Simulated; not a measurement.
# 1T-TaS2 bilayer (AA) in a perpendicular field, part 2 of 3

Wanted: the out-of-plane response of the 1T-TaS2 bilayer (AA). A positive field points along +c.

Plane-wave DFT, r2SCAN-D4, built-in PAW.

So far. Step 2 (Relaxing the slab): The lattice constant a goes from 3.340 to 3.375 Å.

**3. Atoms held, field 0**

A sawtooth potential applies the field, turning back in the middle of the vacuum. With the dipole correction the typed value is the field outside the slab. The induced dipole is small, so the SCF threshold is tight.

The cell differs from the one that the last finished run ended in (c 50.976 → 27.054 Å).

input.yaml reads:

```yaml
crystal:
  lattice:
    - [3.3751814187, 0.0, 0.0]
    - [-1.6875907093, 2.9229928509, 0.0]
    - [0.0, 0.0, 27.054295368]
  atoms:
    - { symbol: S, position: [0.6666666667, 0.3333333333, 0.3326643654] }
    - { symbol: Ta, position: [0.0, 0.0, 0.3886924687] }
    - { symbol: S, position: [0.3333333333, 0.6666666667, 0.4445798765] }
    - { symbol: S, position: [0.6666666667, 0.3333333333, 0.5554201235] }
    - { symbol: Ta, position: [0.0, 0.0, 0.6113075313] }
    - { symbol: S, position: [0.3333333333, 0.6666666667, 0.6673356346] }
kpoints:
  mp_grid: { grid: [18, 18, 1] }
  band_path:
    path: [[0, 0, 0], [0.5, 0, 0], [0.33333333, 0.33333333, 0], [0, 0, 0]]
    npoints: 16
hamiltonian:
  xc: r2scan
  dispersion: d4
scf:
  occupations: { method: fermi_dirac, width: 0.05 }
  convergence: { dr2_threshold: 1.0e-10 }
efield:
  axis: 3
  dipole_correction: true
  ramp_position: 0.97
  ramp_width: 0.06
  amplitude: 0
output:
  dos: { projected: true, e_range: [-6, 5] }
  bader: true
  write_potential: true
  write_density: true
  volumetric_format: npy
  elf: true
```

Run with:

```
$ dft run input.yaml --threads 4 --pin off --max-ram 12288MiB --backend cpu --events-out ev --progress --plain --runs-dir out
```

Numbers of over 12 decimals in the logs are rounded to 6 here.

The program printed:

```text
[...]
Crystal: 6 atoms, lattice volume = 266.908 Å³
Basis set: ecut = 500 eV, 6771 PW (Γ), exchange–correlation on 100×100×800 points (64 copies of the dense FFT grid, shifted against one another)
Bands: 31, of which v1, the nominal top of the filled ones, is band 25 counted from 1 (24 counted from 0)
Symmetry: 6 space group operations
k-points: 37 of 324 (time reversal used)
[...]
SCF iter   1: F=—  HF=-23519.396119 eV  |F-HF|=—  |Δ(HF+E_count)|=         —  Δρ=3.51e-3  dr2=3.07e-2  dr2_τ=8.71e-2  ethr=1.77e-3  p=0.000 e·Å  D=2.40e-14 V/Å  ΔV_dip=-0.00 eV  dr2_dipole=3.63e-6  V_vac-E_F(+/−)=5.35/5.35 eV  ⟨swp⟩=8.7  Hψ=6183  notcnv=0  defer=7
efield: sawtooth ramp at fractional position 0.9700 (set: `efield.ramp_position`, or a place that a band, a saddle search or an elastic batch's reference lends), width 0.0600; the density the first Hamiltonian is built on has a dipole p = 0.000 e·Å; the dipole correction subtracts the counter field D = 2.40e-14 V/Å, which shifts the + side's vacuum level by -0.00 eV against the − side's; the planar-averaged density in the ramp window peaks in size at 1.8e-5 e/Å³
[...]
SCF iter   2: F=—  HF=-23519.473295 eV  |F-HF|=—  |Δ(HF+E_count)|=   7.72e-2  Δρ=1.65e-3  dr2=1.01e-2  dr2_τ=2.89e-4  ethr=6.15e-5  p=-0.000 e·Å  D=-2.86e-5 V/Å  ΔV_dip=0.00 eV  dr2_dipole=3.28e-6  V_vac-E_F(+/−)=5.18/5.18 eV  ⟨swp⟩=2.7  Hψ=2818  notcnv=0  defer=19
[...]
SCF iter  10: F=-23519.472001 eV  HF=-23519.472001 eV  |F-HF|=1.67e-10  |Δ(HF+E_count)|=  2.98e-10  Δρ=4.07e-8  dr2=3.58e-12  dr2_τ=1.63e-13  ethr=1.00e-12  p=0.000 e·Å  D=6.51e-10 V/Å  ΔV_dip=-0.00 eV  dr2_dipole=2.52e-16  V_vac-E_F(+/−)=5.16/5.16 eV  ⟨swp⟩=6.9  Hψ=3117  notcnv=0
SCF 1 converged in 10 iterations: F = -23519.472001 eV  dr2 = 3.58e-12
[...]
NSCF: frozen V_eff on 49 k-points
efield: sawtooth ramp at fractional position 0.9700 (kept from the solve that this one continues, or follows in the run), width 0.0600; the density the first Hamiltonian is built on has a dipole p = 0.000 e·Å; the dipole correction subtracts the counter field D = 6.51e-10 V/Å, which shifts the + side's vacuum level by -0.00 eV against the − side's; the planar-averaged density in the ramp window peaks in size at 1.3e-6 e/Å³
[...]
SCF converged after 10 iterations
Free energy (F): -23519.472001 eV
[...]
Internal energy: -23519.447339 eV  (E = F + TS)
E sigma→0 (E₀):  -23519.459670 eV
Entropy (-TS):   -0.024662 eV (-4.110 meV/atom)
Fermi energy:    1.619579 eV
Dipole field:    D = -0.000000 V/Å  (p = -0.000000 e·Å, saw-weighted, corrected)
Work function:   Φ+ = 5.1607 eV   Φ− = 5.1607 eV
Levels:          The Fermi level and band energies are counted from a zero that moves with the ramp; work functions are not
[...]
--- Band table (eV; the first three rows and the last of 37) ---
  k-point 0: bands = [... 21 lower, 0.5453, 0.6062, 0.6062, 1.6657, 1.6657, 1.6771, 1.6771, 1.9792, ... 2 higher]
  k-point 1: bands = [... 21 lower, 0.2066, 0.3385, 0.4022, 1.7487, 1.7624, 1.8860, 1.9004, 2.1042, ... 2 higher]
  k-point 2: bands = [... 21 lower, -0.4151, -0.0386, 0.0294, 1.6704, 1.7450, 2.3105, 2.3175, 2.4258, ... 2 higher]
  k-point 36: bands = [... 21 lower, -2.2580, -2.2580, -2.0067, 2.9920, 3.0207, 3.1868, 3.1868, 3.4866, ... 2 higher]
--- Bader charges: 6 sites ---
  site symbol  charge [e]  shift [e]
     0      S     -0.9876     0.0026
     1     Ta      1.9749     0.0052
     2      S     -0.9873     0.0026
     3      S     -0.9873     0.0026
     4     Ta      1.9749     0.0052
     5      S     -0.9876     0.0026
  estimated error of the sums over rays = 7.1e-4 e
```

Wall time 29 s (4 threads of Intel Xeon Platinum 8488C (Sapphire Rapids), shared host); peak memory 1.3 GiB.

The column dr2 measures how far the density is from self-consistency, as an energy; F and HF (Harris–Foulkes) agree once it is small.

This step gave:

```
energy at zero smearing   : -23519.4597 eV
work function, upper face : 5.161 eV
dipole along the normal   : -2.63e-8 e·Å
```

Running mean over a fixed 2.6 Å (it still follows the layers) of the planar mean; the ramp of the sawtooth is left out. Table of electron's electrostatic potential energy less the Fermi level by z:

```
z (Å)  electron's electrostatic potential energy less the Fermi level (eV)
    4                                                                 5.16
    6                                                                 5.14
    8                                                                0.533
   10                                                                -10.4
   12                                                                -5.33
   14                                                               0.0106
   16                                                                -10.4
   18                                                                -5.46
   20                                                                 4.48
   22                                                                 5.16
```

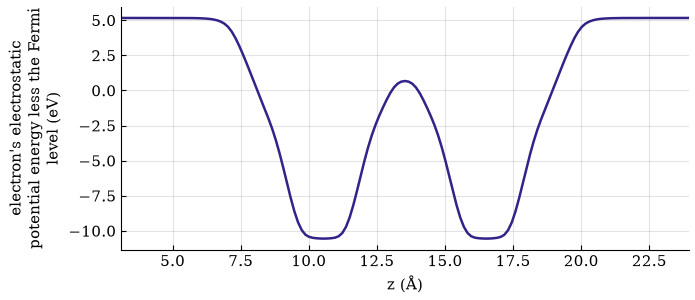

Electron's electrostatic potential energy less the Fermi level, plotted against z.

The density of states has structure finer than the step of the table below, so its rows give means over 0.5 eV, whole bins alone (the curve runs from -6 to 1.99 eV). Peaks (eV: height): -5.61: 9.79, -5.45: 11.4, -4.51: 12.9, -4.32: 13.8, -4.26: 21.1, -4.18: 20.0, -2.88: 10.7.

Table of density of states by energy, zero at the Fermi level; means over each step:

```
energy (eV)  density of states (states/eV a cell)
       -5.5                                  6.64
       -5.0                                  3.40
       -4.5                                  7.83
       -4.0                                  7.48
       -3.5                                  3.51
       -3.0                                  4.98
       -2.5                                  4.78
       -2.0                                  1.98
       -1.5                                 0.522
       -1.0                                 0.895
       -0.5                                  1.89
        0.0                                  3.28
        0.5                                  2.25
        1.0                                  2.92
        1.5                                  3.05
```

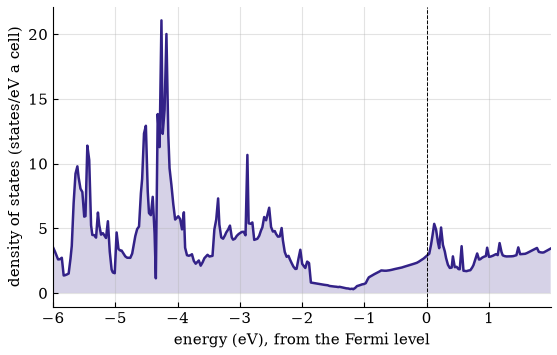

Density of states against energy.

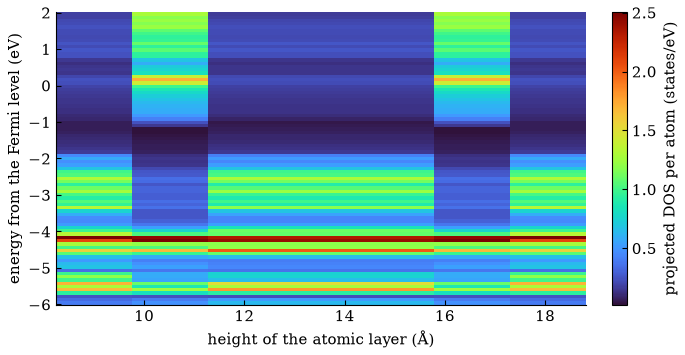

Projected DOS per atom over height of the atomic layer and energy from the Fermi level. Layers: S Ta S S Ta S from below.

The electronic bands at the labelled points (eV, zero at the Fermi level):

```
point  band 21  band 22  band 23  band 24  band 25  band 26  band 27  band 28
    Γ    -1.07    -1.07    -1.01    -1.01     0.05     0.05     0.06     0.06
    M    -3.41    -2.87    -2.38    -2.26    -1.17    -0.97     2.47     2.47
    K    -3.88    -3.88    -3.88    -3.63     1.37     1.40     1.57     1.57
    Γ    -1.07    -1.07    -1.01    -1.01     0.05     0.05     0.06     0.06
```

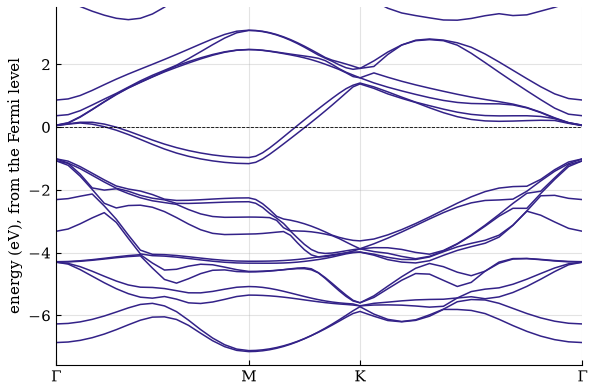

Electronic bands along the path.

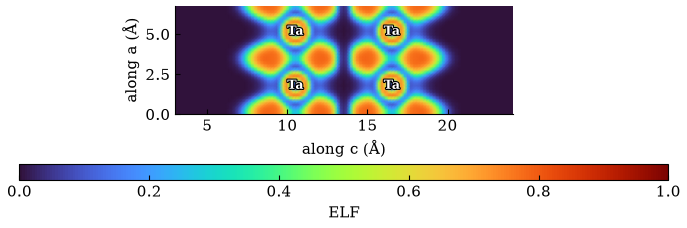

ELF in the ca plane at fractional y = 0.000, with atoms of Ta within 0.2 Å of it. It is the smooth field of the valence electrons, not physical close to the nuclei. The map starts off the cell's origin, so that atoms lie inside it. The far vacuum is left out of the map.

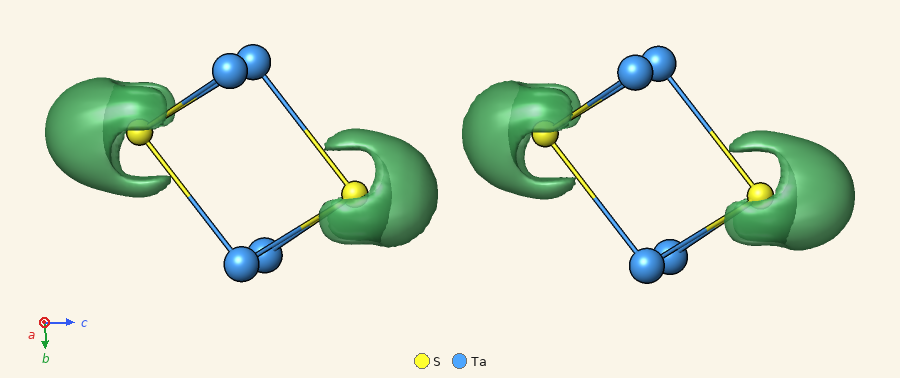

Surface of ELF = 0.85.

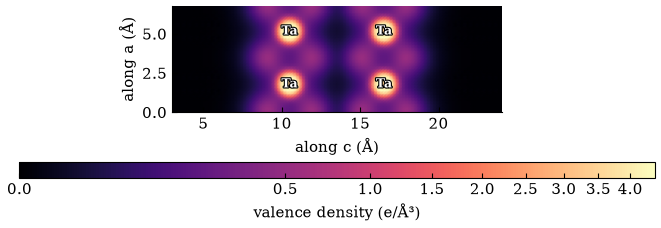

Valence density in the ca plane at fractional y = 0.000, with atoms of Ta within 0.2 Å of it. It is the smooth field of the valence electrons, not physical close to the nuclei. The map starts off the cell's origin, so that atoms lie inside it. The colour scale is stretched toward low values. The far vacuum is left out of the map.

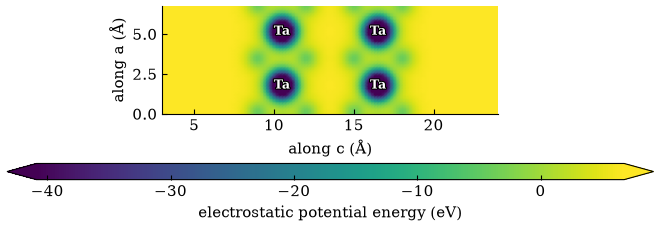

Electrostatic potential energy in the ca plane at fractional y = 0.000, with atoms of Ta within 0.2 Å of it. With pseudopotentials it is smooth inside the atoms' cores, unlike the true potential. The map starts off the cell's origin, so that atoms lie inside it. The far vacuum is left out of the map.

The work function of the upper face is 5.16 eV.

**4. Single point, field 0.1 V/Å**

Changes to input.yaml since step 3:

```diff
@@ -26,8 +26,6 @@
   dipole_correction: true
-  ramp_position: 0.97
-  ramp_width: 0.06
-  amplitude: 0
+  ramp_position: 0.9538
+  ramp_width: 0.0924
+  amplitude: 0.1
 output:
-  dos: { projected: true, e_range: [-6, 5] }
-  bader: true
   write_potential: true
@@ -35,2 +33 @@
   volumetric_format: npy
-  elf: true
```

The program printed:

```text
[...]
Crystal: 6 atoms, lattice volume = 266.908 Å³
Basis set: ecut = 500 eV, 6771 PW (Γ), exchange–correlation on 100×100×800 points (64 copies of the dense FFT grid, shifted against one another)
Bands: 31, of which v1, the nominal top of the filled ones, is band 25 counted from 1 (24 counted from 0)
Symmetry: 6 space group operations
k-points: 37 of 324 (time reversal used)
[...]
k-point 0: bands = [... 21 lower, 0.5446, 0.6063, 0.6063, 1.6652, 1.6652, 1.6771, 1.6771, 1.9787, ... 2 higher]
  k-point 1: bands = [... 21 lower, 0.2066, 0.3379, 0.4023, 1.7480, 1.7625, 1.8854, 1.9004, 2.1038, ... 2 higher]
  k-point 2: bands = [... 21 lower, -0.4152, -0.0392, 0.0294, 1.6700, 1.7449, 2.3095, 2.3180, 2.4253, ... 2 higher]
  k-point 36: bands = [... 21 lower, -2.2613, -2.2486, -2.0068, 2.9916, 3.0205, 3.1859, 3.1870, 3.4858, ... 2 higher]
[key lines of the parts left out:]
SCF converged after 10 iterations
Free energy (F): -23519.474972 eV
Fermi energy:    1.619288 eV
Dipole field:    D = 0.040282 V/Å  (p = 0.059417 e·Å, saw-weighted, corrected)
```

It took 17 s on 4 threads; peak memory 1.3 GiB.

The dipole is 0.0594 e·Å.

**5. Single point, field -0.1 V/Å**

Changes to input.yaml since step 4:

```diff
@@ -28,3 +28,3 @@
   ramp_width: 0.0924
-  amplitude: 0.1
+  amplitude: -0.1
 output:
```

The program printed:

```text
[...]
Crystal: 6 atoms, lattice volume = 266.908 Å³
Basis set: ecut = 500 eV, 6771 PW (Γ), exchange–correlation on 100×100×800 points (64 copies of the dense FFT grid, shifted against one another)
Bands: 31, of which v1, the nominal top of the filled ones, is band 25 counted from 1 (24 counted from 0)
Symmetry: 6 space group operations
k-points: 37 of 324 (time reversal used)
[...]
k-point 0: bands = [... 21 lower, 0.5446, 0.6063, 0.6063, 1.6652, 1.6652, 1.6771, 1.6771, 1.9787, ... 2 higher]
  k-point 1: bands = [... 21 lower, 0.2066, 0.3379, 0.4023, 1.7480, 1.7625, 1.8854, 1.9004, 2.1038, ... 2 higher]
  k-point 2: bands = [... 21 lower, -0.4152, -0.0392, 0.0294, 1.6700, 1.7449, 2.3095, 2.3180, 2.4253, ... 2 higher]
  k-point 36: bands = [... 21 lower, -2.2613, -2.2486, -2.0068, 2.9916, 3.0205, 3.1859, 3.1870, 3.4858, ... 2 higher]
[key lines of the parts left out:]
SCF converged after 10 iterations
Free energy (F): -23519.474972 eV
Fermi energy:    1.619288 eV
Dipole field:    D = -0.040282 V/Å  (p = -0.059416 e·Å, saw-weighted, corrected)
```

The job ended after 16 s (4 threads; peak memory 1.3 GiB; 63 s of CPU time).

The dipole is -0.0594 e·Å.

**6. Single point, field 0.5 V/Å**

Changes to input.yaml since step 5:

```diff
@@ -26,5 +26,5 @@
   dipole_correction: true
-  ramp_position: 0.9538
-  ramp_width: 0.0924
-  amplitude: -0.1
+  ramp_position: 0.8934
+  ramp_width: 0.2132
+  amplitude: 0.5
 output:
```

The program printed:

```text
[...]
Crystal: 6 atoms, lattice volume = 266.908 Å³
Basis set: ecut = 500 eV, 6771 PW (Γ), exchange–correlation on 100×100×800 points (64 copies of the dense FFT grid, shifted against one another)
Bands: 31, of which v1, the nominal top of the filled ones, is band 25 counted from 1 (24 counted from 0)
Symmetry: 6 space group operations
k-points: 37 of 324 (time reversal used)
[...]
k-point 0: bands = [... 21 lower, 0.5297, 0.6077, 0.6077, 1.6545, 1.6545, 1.6745, 1.6745, 1.9683, ... 2 higher]
  k-point 1: bands = [... 21 lower, 0.2067, 0.3245, 0.4022, 1.7353, 1.7616, 1.8737, 1.8989, 2.0935, ... 2 higher]
  k-point 2: bands = [... 21 lower, -0.4188, -0.0515, 0.0282, 1.6602, 1.7409, 2.2945, 2.3197, 2.4147, ... 2 higher]
  k-point 36: bands = [... 21 lower, -2.2709, -2.2102, -2.0099, 2.9826, 3.0159, 3.1754, 3.1808, 3.4780, ... 2 higher]
[key lines of the parts left out:]
SCF converged after 14 iterations
Free energy (F): -23519.546288 eV
Fermi energy:    1.612238 eV
Dipole field:    D = 0.201496 V/Å  (p = 0.297212 e·Å, saw-weighted, corrected)
```

Wall time 20 s (4 threads); peak memory 1.3 GiB; 77 s of CPU time.

The dipole is 0.297 e·Å.

**7. Single point, field -0.3 V/Å**

Changes to input.yaml since step 6:

```diff
@@ -26,6 +26,8 @@
   dipole_correction: true
-  ramp_position: 0.8934
-  ramp_width: 0.2132
-  amplitude: 0.5
+  ramp_position: 0.9511
+  ramp_width: 0.0977
+  amplitude: -0.3
 output:
+  dos: { projected: true, e_range: [-6, 5] }
+  bader: true
   write_potential: true
@@ -33 +35,2 @@
   volumetric_format: npy
+  elf: true
```

The program printed:

```text
[...]
Crystal: 6 atoms, lattice volume = 266.908 Å³
Basis set: ecut = 500 eV, 6771 PW (Γ), exchange–correlation on 100×100×800 points (64 copies of the dense FFT grid, shifted against one another)
Bands: 31, of which v1, the nominal top of the filled ones, is band 25 counted from 1 (24 counted from 0)
Symmetry: 6 space group operations
k-points: 37 of 324 (time reversal used)
[...]
k-point 36: bands = [... 21 lower, -2.2647, -2.2296, -2.0081, 2.9883, 3.0188, 3.1818, 3.1851, 3.4826, ... 2 higher]
--- Bader charges: 6 sites ---
  site symbol  charge [e]  shift [e]
     0      S     -0.9742     0.0026
     1     Ta      1.9778     0.0052
     2      S     -0.9873     0.0026
     3      S     -0.9871     0.0026
     4     Ta      1.9719     0.0052
     5      S     -1.0010     0.0026
  estimated error of the sums over rays = 7.1e-4 e
[key lines of the parts left out:]
SCF converged after 12 iterations
Free energy (F): -23519.498740 eV
Fermi energy:    1.616715 eV
Dipole field:    D = -0.120863 V/Å  (p = -0.178275 e·Å, saw-weighted, corrected)
```

Run time: 30 s. Hardware: 4 threads; peak memory 1.3 GiB.

The dipole is -0.178 e·Å.

**8. Response, atoms held**

This step: plane-wave DFT, r2SCAN-D4, built-in PAW; response to a field along the normal, atoms held.

The dipoles give the slope, and the difference of two potentials shows where the field is screened.

Numbers from this step:

```
equivalent conductor thickness p/(ε₀AE) : 10.90 Å
distance between the outer atoms        : 9.054 Å
```

Table of dipole of the cell by applied field:

```
applied field (V/Å)  dipole of the cell (e·Å)
             -0.300                    -0.178
             -0.100                   -0.0594
              0.000                         0
              0.100                    0.0594
              0.500                     0.297
```

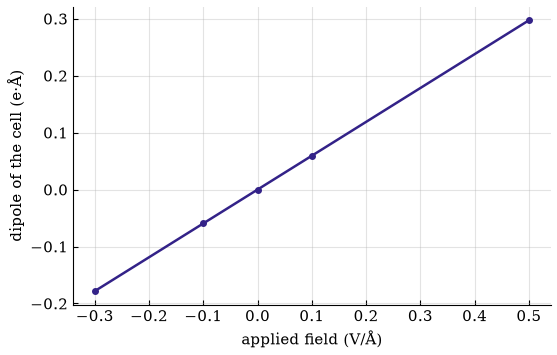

Dipole of the cell, plotted against applied field.

Local field over the applied field, running mean. From the potentials at -0.1 and 0.1 V/Å; running mean over 2.5 Å. Local field over applied field against z:

```
z (Å)  local field over applied field
    6                           0.978
    8                           0.514
   10                          0.0474
   12                         0.00200
   14                        -0.00279
   16                          0.0190
   18                           0.170
   20                           0.826
   22                           0.998
```

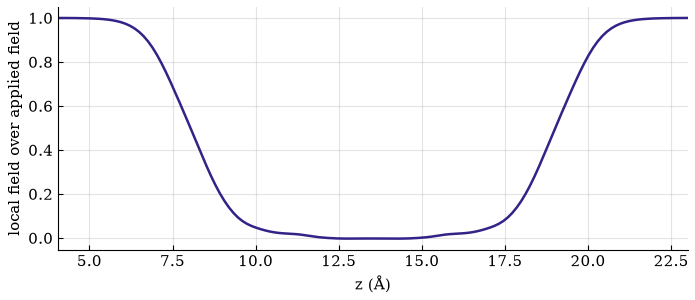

Local field over applied field against z.

The induced electron density oscillates, so the rows of the table below give means over windows of 2 Å about each position, cut where the curve ends. Its maxima inside the range that stand out by 2 % of the span (Å: e/Å³ per V/Å): 8.1: 0.00372, 9.2: 9.8e-4, 10.6: 4.4e-4, 11.2: 3.3e-4, 14.3: 1.0e-4, 16.1: -1.7e-4, 17.0: 7.0e-4, 18.1: -7.9e-4. Its minima: 8.9: 7.9e-4, 10.0: -7.0e-4, 11.0: 1.7e-4, 12.7: -1.0e-4, 15.8: -3.3e-4, 16.5: -4.4e-4, 17.9: -9.8e-4, 18.9: -0.00372.

Electrons, planar mean, per unit field. Induced electron density against z; means over each step:

```
z (Å)  induced electron density (e/Å³ per V/Å)
    6                                   2.0e-4
    8                                  0.00228
   10                                   2.2e-4
   12                                   7.2e-5
   14                                   2.8e-5
   16                                  -1.2e-4
   18                                 -0.00125
   20                                 -0.00140
   22                                  -2.1e-5
```

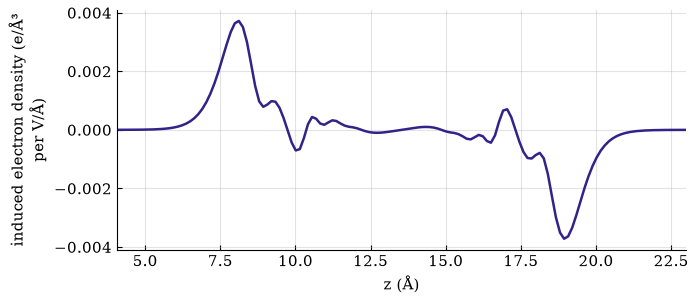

Induced electron density against z.

By hand: between -0.1 and 0.1 V/Å the dipole changes by 0.1188 e·Å, a slope of 0.5942 e·Å²/V. A perfect conductor of thickness t has p = ε₀AEt, so t = 180.95 × 0.5942 / 9.866 = 10.90 Å (e/ε₀ = 180.95 V·Å, A in Å²).

The induced dipole is that of a conductor 10.90 Å thick.

[end of part 2 of 3]

[Logs are printed without paths, hosts, clocks, repeated set-up lines and the standing remarks that a program may print on its own settings, such as how far it seeks lower states.]

[Hosts, paths, dates, database ids (printed as entryN), source tags and the programs' standing remarks are cut or masked in the printed files.]

[Maps of the electrostatic potential energy from the program leave out the sawtooth potential of an applied field or a dipole correction, so their vacuum need not be flat; planar profiles and work functions include it.]
